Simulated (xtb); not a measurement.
**Energy and gradient calculation of C$_{3}$H$_{12}$PSi (charge +2)**

System: C$_{3}$H$_{12}$PSi, charge +2, multiplicity 2.
Method: GFN2-xTB (xtb 6.7.1).

The geometry is that of the parent species in another charge or spin state. The geometry comes from this level: GFN2-xTB.

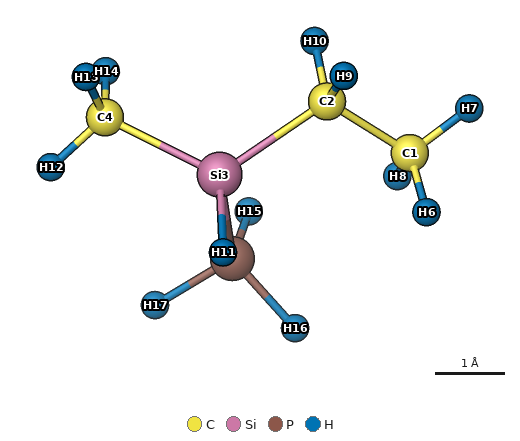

Figure 1. The structure (ball-and-stick view, seen at a tilt; atoms are numbered from 1 in the order of the input). Bond lengths as drawn: C–C 1.53 Å, C–H 1.09 Å, C–Si 1.89 to 1.90 Å, H–P 1.38 Å, H–Si 1.47 Å and P–Si 2.41 Å.

**Input file (mol.xyz)**
```
17
start
C      0.63065    -1.59826     1.39330
C      1.30747    -0.43865     0.66085
Si     0.10259     0.95395     0.18070
C      0.43926     1.92722    -1.40637
P     -1.80013    -0.34772    -0.50972
H      0.15063    -1.26412     2.30963
H      1.36618    -2.35331     1.65794
H     -0.12068    -2.07686     0.75966
H      2.09127    -0.03028     1.30065
H      1.81518    -0.82410    -0.22693
H     -0.53241     1.67279     1.28981
H     -0.42288     2.52094    -1.70421
H      1.26969     2.61618    -1.27247
H      0.69643     1.27187    -2.23768
H     -1.61316    -1.37934    -1.40371
H     -2.60337    -0.99121     0.40497
H     -2.77672     0.34091    -1.19642
```

Run on 1 thread of Intel Xeon (Sapphire Rapids), 256 GiB of memory available, shared host.

Launched with:
```bash
xtb mol.xyz --grad --chrg 2 --uhf 1 | tee run.log
```

**The program's output**
```
* xtb version 6.7.1
   ID    Z sym.   atoms
    1    6 C      1, 2, 4
    2   14 Si     3
    3   15 P      5
    4    1 H      6-17

           -------------------------------------------------
          |                Calculation Setup                |
           -------------------------------------------------

          program call               : xtb mol.xyz --grad --chrg 2 --uhf 1
          coordinate file            : mol.xyz
          omp threads                :                     1

           -------------------------------------------------
          |                 G F N 2 - x T B                 |
           -------------------------------------------------

      * Hamiltonian:
        H0-scaling (s, p, d)           1.850000    2.230000    2.230000
        zeta-weighting                 0.500000
      * Dispersion:
        s8                             2.700000
        a1                             0.520000
        a2                             5.000000
        s9                             5.000000
      * Repulsion:
        kExp                           1.500000    1.000000
        rExp                           1.000000
      * Coulomb:
        alpha                          2.000000
        third order                    shell-resolved
        anisotropic                    true
        a3                             3.000000
        a5                             4.000000
        cn-shift                       1.200000
        cn-exp                         4.000000
        max-rad                        5.000000

          ...................................................
          :                      SETUP                      :
          :.................................................:
          :  # basis functions                  44          :
          :  # atomic orbitals                  42          :
          :  # shells                           24          :
          :  # electrons                        31          :
          :  max. iterations                   250          :
          :  Hamiltonian                  GFN2-xTB          :
          :  restarted?                      false          :
          :  GBSA solvation                  false          :
          :  PC potential                    false          :
          :  electronic temp.          300.0000000     K    :
          :  accuracy                    1.0000000          :
          :  -> integral cutoff          0.2500000E+02      :
          :  -> integral neglect         0.1000000E-07      :
          :  -> SCF convergence          0.1000000E-05 Eh   :
          :  -> wf. convergence          0.1000000E-03 e    :
          :  Broyden damping             0.4000000          :
          :  net charge                          2          :
          :  unpaired electrons                  1          :
          ...................................................

 iter      E             dE          RMSdq      gap      omega  full diag
   1    -15.7496792 -0.157497E+02  0.501E+00    6.05       0.0  T
   2    -15.8362246 -0.865454E-01  0.349E+00    4.42       1.0  T
   3    -15.8843541 -0.481296E-01  0.217E+00    5.13       1.0  T
   4    -15.8317900  0.525641E-01  0.220E+00    5.14       1.0  T
   5    -15.9044373 -0.726473E-01  0.112E+00    4.85       1.0  T
   6    -15.9084745 -0.403718E-02  0.978E-01    4.97       1.0  T
   7    -15.9006821  0.779241E-02  0.898E-01    4.87       1.0  T
   8    -15.9105973 -0.991519E-02  0.503E-01    5.09       1.0  T
   9    -15.9108163 -0.219002E-03  0.440E-01    5.10       1.0  T
  10    -15.9115771 -0.760874E-03  0.112E-01    5.16       1.0  T
  11    -15.9116237 -0.465436E-04  0.674E-02    5.18       1.0  T
  12    -15.9116454 -0.216915E-04  0.246E-02    5.18       1.0  T
  13    -15.9116395  0.583515E-05  0.344E-02    5.18       1.0  T
  14    -15.9116420 -0.250355E-05  0.286E-02    5.17       1.0  T
  15    -15.9116498 -0.780490E-05  0.679E-03    5.18       3.6  T
  16    -15.9116499 -0.797967E-07  0.472E-03    5.18       5.1  T
  17    -15.9116500 -0.101653E-06  0.246E-03    5.18       9.9  T
  18    -15.9116500 -0.200571E-07  0.121E-03    5.18      20.1  T
  19    -15.9116500 -0.588041E-08  0.559E-04    5.18      43.4  T
  20    -15.9116500 -0.132663E-08  0.167E-04    5.18     145.2  T

   *** convergence criteria satisfied after 20 iterations ***

         #    Occupation            Energy/Eh            Energy/eV
      -------------------------------------------------------------
         1        2.0000           -1.1183287             -30.4313
       ...           ...                  ...                  ...
        10        2.0000           -0.8021412             -21.8274
        11        2.0000           -0.7949866             -21.6327
        12        2.0000           -0.7929392             -21.5770
        13        2.0000           -0.7784110             -21.1816
        14        1.9988           -0.7681153             -20.9015
        15        1.9017           -0.7638189             -20.7846
        16        1.0995           -0.7596214             -20.6704 (HOMO)
        17                         -0.5692377             -15.4897 (LUMO)
        18                         -0.5429193             -14.7736
        19                         -0.5385359             -14.6543
        20                         -0.4999648             -13.6047
        21                         -0.4914351             -13.3726
       ...                                ...                  ...
        42                          0.9604462              26.1351
      -------------------------------------------------------------
                  HL-Gap            0.1903838 Eh            5.1806 eV
             Fermi-level           -0.7130717 Eh          -19.4037 eV

 SCC (total)                   0 d,  0 h,  0 min,  0.013 sec
 SCC setup                      ...        0 min,  0.000 sec (  1.508%)
 Dispersion                     ...        0 min,  0.000 sec (  0.630%)
 classical contributions        ...        0 min,  0.000 sec (  0.206%)
 integral evaluation            ...        0 min,  0.002 sec ( 11.681%)
 iterations                     ...        0 min,  0.008 sec ( 58.272%)
 molecular gradient             ...        0 min,  0.004 sec ( 26.317%)
 printout                       ...        0 min,  0.000 sec (  1.280%)

         :::::::::::::::::::::::::::::::::::::::::::::::::::::
         ::                     SUMMARY                     ::
         :::::::::::::::::::::::::::::::::::::::::::::::::::::
         :: total energy             -15.695309814565 Eh    ::
         :: gradient norm              0.077802909668 Eh/a0 ::
         :: HOMO-LUMO gap              5.180605884583 eV    ::
         ::.................................................::
         :: SCC energy               -15.911594273089 Eh    ::
         :: -> isotropic ES            0.343394076443 Eh    ::
         :: -> anisotropic ES         -0.030445985432 Eh    ::
         :: -> anisotropic XC          0.009825639887 Eh    ::
         :: -> dispersion             -0.008620169890 Eh    ::
         :: repulsion energy           0.216284458524 Eh    ::
         :: add. restraining           0.000000000000 Eh    ::
         :: total charge               2.000000000000 e     ::
         :::::::::::::::::::::::::::::::::::::::::::::::::::::

           -------------------------------------------------
          |                Property Printout                |
           -------------------------------------------------

    * Orbital Energies and Occupations

         #    Occupation            Energy/Eh            Energy/eV
      -------------------------------------------------------------
         1        2.0000           -1.1183287             -30.4313
       ...           ...                  ...                  ...
         4        2.0000           -0.9061581             -24.6578
         5        2.0000           -0.8885198             -24.1779
         6        2.0000           -0.8477674             -23.0689
         7        2.0000           -0.8307368             -22.6055
         8        2.0000           -0.8159696             -22.2037
         9        2.0000           -0.8078234             -21.9820
        10        2.0000           -0.8021412             -21.8274
        11        2.0000           -0.7949866             -21.6327
        12        2.0000           -0.7929392             -21.5770
        13        2.0000           -0.7784110             -21.1816
        14        1.9988           -0.7681153             -20.9015
        15        1.9017           -0.7638189             -20.7846
        16        1.0995           -0.7596214             -20.6704 (HOMO)
        17                         -0.5692377             -15.4897 (LUMO)
        18                         -0.5429193             -14.7736
        19                         -0.5385359             -14.6543
        20                         -0.4999648             -13.6047
        21                         -0.4914351             -13.3726
        22                         -0.4673320             -12.7167
        23                         -0.4283314             -11.6555
        24                         -0.3986918             -10.8490
        25                         -0.3195559              -8.6956
        26                         -0.3121492              -8.4940
        27                         -0.2130745              -5.7981
       ...                                ...                  ...
        42                          0.9604462              26.1351
      -------------------------------------------------------------
                  HL-Gap            0.1903838 Eh            5.1806 eV
             Fermi-level           -0.7130717 Eh          -19.4037 eV

     #   Z          covCN         q      C6AA      α(0)
     1   6 C        3.762    -0.137    23.172     6.862
     2   6 C        3.698    -0.116    22.903     6.845
     3  14 Si       3.575     0.581    96.529    18.895
     4   6 C        3.650    -0.222    25.297     7.225
     5  15 P        3.826     0.169   152.929    22.214
     6   1 H        0.925     0.141     1.457     1.888
     7   1 H        0.925     0.231     0.956     1.529
     8   1 H        0.924     0.118     1.633     1.998
     9   1 H        0.924     0.152     1.379     1.836
    10   1 H        0.924     0.152     1.379     1.836
    11   1 H        0.918     0.077     2.013     2.219
    12   1 H        0.925     0.164     1.300     1.783
    13   1 H        0.925     0.160     1.328     1.802
    14   1 H        0.925     0.154     1.366     1.828
    15   1 H        0.977     0.114     1.661     2.014
    16   1 H        0.978     0.129     1.540     1.940
    17   1 H        0.977     0.135     1.497     1.912

 Mol. C6AA /au·bohr⁶  :       2593.854558
 Mol. C8AA /au·bohr⁸  :      91129.920143
 Mol. α(0) /au        :         84.625249

Wiberg/Mayer (AO) data.
largest (>0.10) Wiberg bond orders for each atom

 ---------------------------------------------------------------------------
     #   Z sym  total        # sym  WBO       # sym  WBO       # sym  WBO
 ---------------------------------------------------------------------------
     1   6 C    3.930 --     2 C    1.136     6 H    0.938     8 H    0.938
                             7 H    0.788
     2   6 C    3.829 --     1 C    1.136     9 H    0.930    10 H    0.926
                             3 Si   0.661
     3  14 Si   3.421 --     4 C    0.974    11 H    0.830     2 C    0.661
                             5 P    0.605
     4   6 C    3.903 --     3 Si   0.974    14 H    0.927    13 H    0.924
                            12 H    0.896
     5  15 P    3.545 --    15 H    0.920    17 H    0.920    16 H    0.911
                             3 Si   0.605
     6   1 H    0.975 --     1 C    0.938
     7   1 H    0.896 --     1 C    0.788
     8   1 H    0.983 --     1 C    0.938
     9   1 H    0.972 --     2 C    0.930
    10   1 H    0.972 --     2 C    0.926
    11   1 H    0.988 --     3 Si   0.830
    12   1 H    0.963 --     4 C    0.896
    13   1 H    0.962 --     4 C    0.924
    14   1 H    0.976 --     4 C    0.927
    15   1 H    0.981 --     5 P    0.920
    16   1 H    0.973 --     5 P    0.911
    17   1 H    0.975 --     5 P    0.920
 ---------------------------------------------------------------------------

Topologies differ in total number of bonds
Writing topology from bond orders to xtbtopo.mol

molecular dipole:
                 x           y           z       tot (Debye)
 q only:       -0.675       0.303       0.050
   full:       -0.708       0.129       0.068       1.837
molecular quadrupole (traceless):
                xx          xy          yy          xz          yz          zz
 q only:        2.452       0.453       2.334       6.053      -9.641      -4.786
  q+dip:        4.184       0.637       0.765       6.906      -8.859      -4.949
   full:        4.696       0.795       1.338       7.528      -8.907      -6.033

           -------------------------------------------------
          | TOTAL ENERGY              -15.695309814565 Eh   |
          | GRADIENT NORM               0.077802909668 Eh/α |
          | HOMO-LUMO GAP               5.180605884583 eV   |
           -------------------------------------------------

------------------------------------------------------------------------
------------------------------------------------------------------------
 total:
 *  cpu-time:     0 d,  0 h,  0 min,  0.023 sec
 * ratio c/w:     1.000 speedup
 SCF:
 *  cpu-time:     0 d,  0 h,  0 min,  0.014 sec
 * ratio c/w:     1.000 speedup
```

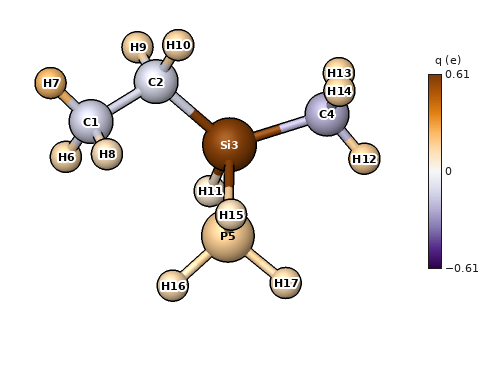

Figure 2. Mulliken charges, as the colour of each atom (ball-and-stick view, seen at an oblique angle; atoms are numbered from 1 in the order of the input). By element: C −0.22 to −0.12, Si +0.58, P +0.17 and H +0.08 to +0.23 e.

**Results in brief**

- outcome: converged
- electrons treated: 31
- total energy: −15.695310 hartree
- dispersion energy: −0.008620 hartree
- basis functions: 44
- largest force: 2.630 eV/Å
- peak memory: 0.068 GiB
